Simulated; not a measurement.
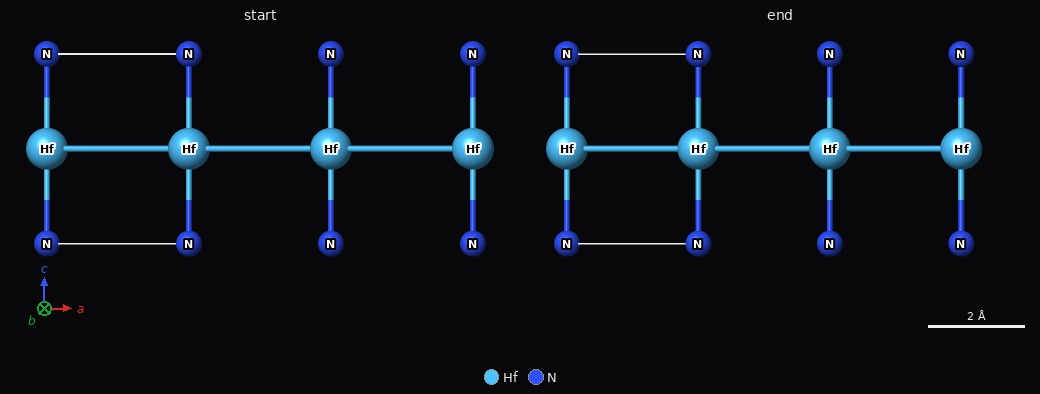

The structure of crystalline HfN (a generated structure, set up in P6/mmm) before (left) and after (right) a relaxation, at one scale.

A ball-and-stick model of the cell of the calculation, repeated 3 × 1 × 1 with one cell outlined, seen along the b axis.

The run lets cell and atoms move.

Level of theory: Kohn-Sham DFT of a periodic cell, PBE, built-in PAW.

The input:
```yaml
crystal:
  lattice:
    - [3.43321, 0.0, 0.0]
    - [-1.7166, 2.97324, 0.0]
    - [0.0, 0.0, 3.96982]
  atoms:
    - { symbol: Hf, position: [0.0, 0.0, 0.5] }
    - { symbol: "N", position: [0.0, 0.0, 0.0] }
hamiltonian:
  xc: pbe
  pseudopotentials: { kind: paw }
kpoints:
  mp_grid: { grid: [9, 9, 7] }
scf:
  occupations: { method: fermi_dirac, width: 0.05 }
output:
  forces: true
  stress: true
  eigenvalues: true
relax:
  f_tol: 0.01
  max_steps: 40
  cell: { stress_tol: 0.05, p_target: 10.0 }
```

Command:
```bash
dft run input.yaml --threads 2 --pin off --max-ram 5632MiB --backend cpu --events-out ev --progress --plain --runs-dir out
```

### What changed between the two?

The energy rises by 84.7 meV per atom in 5 accepted moves (7 points after the start). With the target pressure of 10 GPa, the enthalpy E + pV changes by −96.7 meV per atom. All forces vanish by symmetry, so only the cell relaxes. The pressure goes from 0.57 to 10.01 GPa. The SCF was repeated twice at an unchanged geometry on a basis and grid sized afresh for the cell, which shifted the energy by 2.0 meV per atom at most. No atom moves by more than 0.005 Å relative to the cell. The volume changes by −14.3 %, with a = b 3.433 → 3.178 Å (−7.4 %), c 3.970 → 3.969 Å (0.0 %). Some distances before and after: Hf–Hf 3.433 → 3.178 Å. The space group stays P6/mmm (No. 191).

Timing: the PBE cell relaxation behind this (2 atoms in its input) needed 11 s (wall time) on 2 threads of Arm Neoverse V1, with a peak memory of 0.34 GiB. The host was shared with other jobs. The program was a development build.
